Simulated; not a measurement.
## Single-point calculation of Ti₂NbB₃

- system: Ti₂NbB₃ (P4/mmm, 12 atoms in the cell)
- method: DFT PBE, scalar-relativistic, plane waves, PAW, no spin polarisation

The structure was made by a generator, so it may or may not be a known phase.

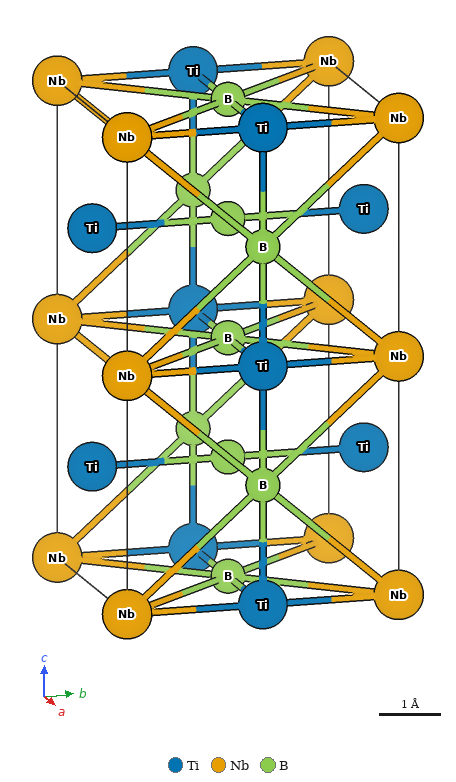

*The input geometry (ball-and-stick view of the cell of the calculation, seen slightly off an axis).*

Input:
```yaml
crystal:
  lattice:
    - [0.0, 4.0840722403, 0.0]
    - [0.0, 0.0, 4.7088312777]
    - [8.1681444805, 0.0, 0.0]
  atoms:
    - { symbol: Ti, position: [0.0, 0.5, 0.0] }
    - { symbol: Ti, position: [0.0, 0.5, 0.5] }
    - { symbol: Ti, position: [0.5, 0.0, 0.25] }
    - { symbol: Ti, position: [0.5, 0.0, 0.75] }
    - { symbol: Nb, position: [0.0, 0.0, 0.5] }
    - { symbol: Nb, position: [0.0, 0.0, 0.0] }
    - { symbol: B, position: [0.5, 0.5, 0.5] }
    - { symbol: B, position: [0.5, 0.5, 0.0] }
    - { symbol: B, position: [0.0, 0.5, 0.25] }
    - { symbol: B, position: [0.0, 0.5, 0.75] }
    - { symbol: B, position: [0.5, 0.5, 0.25] }
    - { symbol: B, position: [0.5, 0.5, 0.75] }
basis:
  ecutwfc: 420
kpoints:
  mp_grid: { grid: [6, 6, 4] }
hamiltonian:
  xc: pbe
scf:
  occupations: { method: gaussian, width: 0.2 }
  lower_state_search: "off"
output:
  forces: true
  stress: true
  eigenvalues: true
```

Hardware: 1 thread of AMD EPYC (Zen 3), 176 GiB of memory available, shared host.

Run as:
```bash
dft run input.yaml --threads 1 --pin off --max-ram 2560MiB --backend cpu --events-out ev --progress --plain --runs-dir out
```

Output:
```
Engine: dft, x86_64-unknown-linux-gnu
Pseudopotentials: kind: paw
Pseudopotential: Ti, paw, valence charge 12, recommended cutoff 420 eV (normal), Ti.paw
Pseudopotential: Nb, paw, valence charge 13, recommended cutoff 420 eV (normal), Nb.paw
Pseudopotential: B, paw, valence charge 3, recommended cutoff 420 eV (normal), B.paw
Functional definition: PBE
  parameter kappa = 0.804
  parameter beta = 0.06672455060314922
  exchange = pbe_x(kappa = kappa, mu = beta*pi^2/3)
  correlation = pbe_c(beta = beta)
Crystal: 12 atoms, lattice volume = 157.083 Å³
Basis set: ecut = 420 eV, 3061 PW (Γ), exchange–correlation on 60×64×120 points (8 copies of the dense FFT grid, shifted against one another)
Bands: 58, of which v1, the nominal top of the filled ones, is band 46 counted from 1 (45 counted from 0)
Symmetry: 16 space group operations
Space group: P4/mmm (ITA 123), of the structure as read, at distance tolerance 5.4e-5 Å
k-points: 48 of 144
Non-local potential: Ti, projectors of the file, l = 0: 3, l = 1: 2, l = 2: 3, l = 3: 1
Non-local potential: Nb, projectors of the file, l = 0: 3, l = 1: 2, l = 2: 2, l = 3: 1
Non-local potential: B, projectors of the file, l = 0: 2, l = 1: 2, l = 2: 1
PAW form: soft (Blöchl's): semilocal exchange-correlation on the pseudo side does not see the compensation charge
PAW one-centre angular grid: Ti, 590 points (default); XC on 64 Gauss nodes
PAW one-centre angular grid: Nb, 590 points (default); XC on 64 Gauss nodes
PAW one-centre angular grid: B, 110 points (default); XC on 64 Gauss nodes
Initial density: superposition of atomic densities (neutral atoms: chi_scale 0, normalization atom), corrected by the library's trained network
Initial wavefunctions: pseudopotential atomic-orbital guess
Functional: x = pbe(κ = 0.804, μ = 0.2195149727645171), c = pbe(β = 0.06672455060314922)
SCF iter   1: F=—  HF=-20025.235369 eV  |F-HF|=—  |Δ(HF+E_count)|=         —  Δρ=1.83e-2  dr2=1.31e0  ethr=1.77e-3  ⟨swp⟩=4.7  Hψ=10580  notcnv=0
preconditioner: auto → Kerker (q_TF=auto, 2.496 Å⁻¹)  [metal: Δε(μ)=0.005 eV  Ē_g=4.712 eV  σ=0.200 eV  W_gap=0.01  n_scr=38 (ndim 8)  ℏωp=19.7 eV  f_vac=0.000  D(μ)=6.24/eV (n_scr^D=52)]
SCF iter   2: F=—  HF=-20025.112763 eV  |F-HF|=—  |Δ(HF+E_count)|=   1.23e-1  Δρ=8.50e-3  dr2=2.86e-1  ethr=1.42e-3  ⟨swp⟩=1.0  Hψ=3216  notcnv=0  defer=2
SCF iter   3: F=—  HF=-20025.069735 eV  |F-HF|=—  |Δ(HF+E_count)|=   4.30e-2  Δρ=1.96e-3  dr2=8.62e-3  ethr=3.11e-4  ⟨swp⟩=2.0  Hψ=3088  notcnv=0  defer=2
SCF iter   4: F=—  HF=-20025.068042 eV  |F-HF|=—  |Δ(HF+E_count)|=   1.69e-3  Δρ=5.37e-4  dr2=5.10e-4  ethr=9.36e-6  ⟨swp⟩=2.0  Hψ=4517  notcnv=0  defer=4
SCF iter   5: F=—  HF=-20025.067975 eV  |F-HF|=—  |Δ(HF+E_count)|=   6.68e-5  Δρ=1.42e-4  dr2=2.90e-5  ethr=5.55e-7  ⟨swp⟩=2.0  Hψ=3472  notcnv=0  defer=4
SCF iter   6: F=—  HF=-20025.067986 eV  |F-HF|=—  |Δ(HF+E_count)|=   1.07e-5  Δρ=3.02e-5  dr2=2.11e-6  ethr=3.15e-8  ⟨swp⟩=2.6  Hψ=4309  notcnv=0  defer=10
SCF iter   7: F=-20025.067986 eV  HF=-20025.067986 eV  |F-HF|=4.54e-8  |Δ(HF+E_count)|=   1.04e-7  Δρ=6.87e-6  dr2=9.47e-8  ethr=1.09e-10  ⟨swp⟩=9.6  Hψ=11798  notcnv=0
SCF 1 converged in 7 iterations: F = -20025.067986 eV  dr2 = 9.47e-8
  greatest PAW one-centre occupation: 0.999 electrons in one spin orbital (limit 2), on the Ti atom at site 3 (counted from 0), in its partial waves of l = 0
SCF converged after 7 iterations
Free energy (F): -20025.067986 eV
Harris-Foulkes:  -20025.067986 eV  (|F-HF|=4.54e-8)
Internal energy: -20024.936773 eV  (E = F + TS)
E sigma→0 (E₀):  -20025.002379 eV
Entropy (-TS):   -0.131212 eV (-10.934 meV/atom)
Fermi energy:    12.718342 eV
--- Per-component energies (eV) ---
  E_band       = -809.729332
  E_kinetic    = 2163.134142
  E_local      = -5761.829915  (includes V_loc(G=0)·N_el)
  E_nonlocal   = 357.794358
  E_hartree    = 2245.591238
  E_xc         = -926.468123
  E_vxc        = -1133.426890  (∫ρ·V_xc dr)
  E_paw        = -10816.050141  (= ΣΔE_a)
  E_vpaw       = -926.583605  (= ΣTr[D̂ρ^β])
  E_aug_tail   = 0.000502  (compensation charges beyond the density's cutoff)
  E_ewald      = -7287.108836
  E_smearing   = -0.131212  (= −TS)
  E_closure    = -0.000000  (closes the sum)
  Σ components = -20025.067986   (vs F -20025.067986, Δ=0.00e0)
--- Forces (eV/Å), atoms counted from 1 ---
  atom   1  Ti     0.00000000     0.00000000     0.00000000
  atom   2  Ti     0.00000000     0.00000000     0.00000000
  atom   3  Ti     0.00000000     0.00000000     0.00000000
  atom   4  Ti     0.00000000     0.00000000     0.00000000
  atom   5  Nb    -0.00000000    -0.00000000     0.00000000
  atom   6  Nb     0.00000000    -0.00000000     0.00000000
  atom   7  B      0.00000000     0.00000000     0.00000000
  atom   8  B      0.00000000    -0.00000000    -0.00000000
  atom   9  B      0.00000000     0.00000000     0.00000000
  atom  10  B      0.00000000     0.00000000     0.00000000
  atom  11  B      0.00000000     0.00000000     0.00000000
  atom  12  B      0.00000000     0.00000000     0.00000000
  max |Σ_I F_I| component: 1.26e-29 eV/Å
--- Stress (GPa, compression-positive) ---
       -0.139329       0.000000       0.000000
        0.000000       0.451777       0.000000
        0.000000       0.000000       0.391001
  P = ⅓ Tr σ = 0.2345 GPa (2.345 kbar)
--- Band table (eV; the first three rows and the last of 48) ---
  k-point 0: bands = ["-44.3434", "-44.3416", "-43.0074", "-43.0070", "-41.7796", "-41.7786", "-20.6536", "-20.6454", "-20.6223", "-20.6183", "-20.6067", "-20.6029", "-20.3016", "-20.2973", "-19.4711", "-19.4639", "-19.4590", "-19.4584", "-17.9639", "-17.9387", "-17.9150", "-17.9132", "-17.1179", "-17.1176", "1.6042", "3.0420", "4.2165", "6.7362", "8.1287", "8.3916", "8.4919", "8.4951", "9.1849", "9.5758", "9.9960", "10.1552", "10.5726", "10.6545", "10.7199", "10.7221", "10.8569", "11.0654", "11.1492", "11.3093", "11.9969", "12.1839", "12.4809", "13.2005", "13.2085", "13.4479", "13.6007", "13.8408", "14.0472", "14.0576", "14.0903", "14.0921", "14.1973", "14.8015"]
  k-point 1: bands = ["-44.3431", "-44.3418", "-43.0074", "-43.0070", "-41.7795", "-41.7788", "-20.6524", "-20.6467", "-20.6195", "-20.6166", "-20.6084", "-20.6058", "-20.3009", "-20.2979", "-19.4701", "-19.4649", "-19.4589", "-19.4585", "-17.9567", "-17.9349", "-17.9222", "-17.9169", "-17.1178", "-17.1177", "1.7300", "2.6367", "4.7600", "6.4542", "8.1773", "8.3929", "8.4332", "8.4912", "9.0501", "9.2133", "9.9083", "10.5910", "10.6236", "10.7127", "10.7745", "10.8185", "10.8981", "11.0734", "11.1944", "11.4323", "11.7008", "12.0786", "12.5605", "12.8906", "13.4762", "13.5554", "13.6741", "13.9174", "13.9849", "14.0066", "14.0781", "14.4605", "14.4616", "14.5169"]
  k-point 2: bands = ["-44.3425", "-44.3425", "-43.0072", "-43.0072", "-41.7791", "-41.7791", "-20.6496", "-20.6496", "-20.6127", "-20.6127", "-20.6125", "-20.6125", "-20.2994", "-20.2994", "-19.4675", "-19.4675", "-19.4587", "-19.4587", "-17.9395", "-17.9395", "-17.9259", "-17.9259", "-17.1178", "-17.1178", "2.0937", "2.0937", "5.6744", "5.6744", "8.3002", "8.3002", "8.6059", "8.6059", "8.7528", "8.7528", "10.5216", "10.5216", "10.6213", "10.6213", "10.7457", "10.7457", "10.9127", "10.9127", "11.5550", "11.5550", "11.6986", "11.6986", "12.9483", "12.9483", "13.7088", "13.7088", "13.7923", "13.7923", "13.8377", "13.8377", "13.9052", "13.9052", "15.1836", "15.1836"]
  k-point 47: bands = ["-44.3413", "-44.3413", "-42.9517", "-42.9517", "-41.8502", "-41.8502", "-20.6463", "-20.6463", "-20.6261", "-20.6261", "-20.6181", "-20.6181", "-19.4677", "-19.4677", "-19.4404", "-19.4404", "-19.4380", "-19.4380", "-18.1121", "-18.1121", "-17.9749", "-17.9749", "-17.9641", "-17.9641", "3.6174", "3.6174", "4.7973", "4.7973", "6.5519", "6.5519", "8.5097", "8.5097", "9.5914", "9.5914", "10.0041", "10.0041", "10.8848", "10.8848", "11.2239", "11.2239", "11.8027", "11.8027", "12.0393", "12.0393", "12.7307", "12.7307", "13.6078", "13.6078", "13.7022", "13.7022", "13.8319", "13.8319", "13.9380", "13.9380", "13.9525", "13.9525", "14.3186", "14.3186"]
```

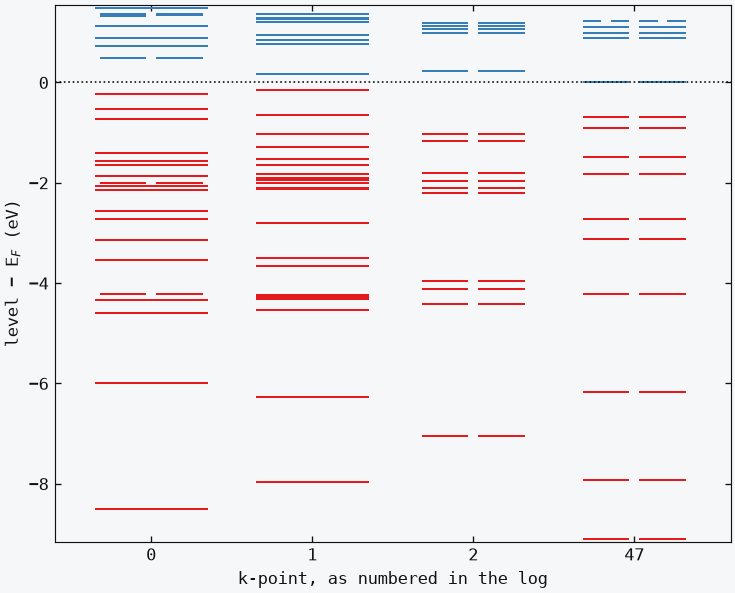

*Kohn–Sham levels near the Fermi level (dotted) at the few k-points that the log prints; levels within 0.02 eV of each other stand side by side.*

The system is metallic on the full mesh.

Results in brief:

```tsv
quantity	value
outcome	converged
space group (tolerance 0.01 Å)	P4/mmm (123)
electrons treated	92
free energy	−20025.0680 eV
Fermi energy	12.718 eV
gap on the k-point mesh	none (metallic)
pressure	0.23 GPa
largest force (length of the vector)	under 0.001 eV/Å
wall time	35 s
peak memory	0.67 GiB
```
